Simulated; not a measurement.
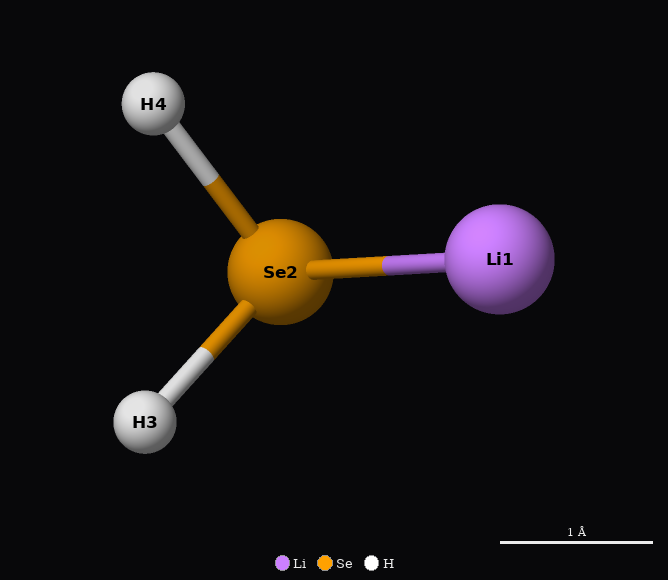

Figure made from data computed with an electronic-structure code.

The view is orthographic, and the bar gives the scale. State: charge +1, singlet. Geometry: a pair of rigid molecules at a changed separation.

Reconstruct the coordinates (Å) as seen: x to the right, y up, z towards the viewer, origin at the mean of the atomic positions.

```xyz
4
H2LiSe
Li   1.52   0.03   1.06
Se   0.07  -0.05  -0.71
H   -0.83  -1.04  -0.10
H   -0.77   1.06  -0.25
```

Run time: the PBE-D4/def2-TZVPPD run behind this (4 atoms in its input) took 0.8 s on 2 threads of Arm Neoverse V2. The host was shared, so the time is rough. The program was a development build.
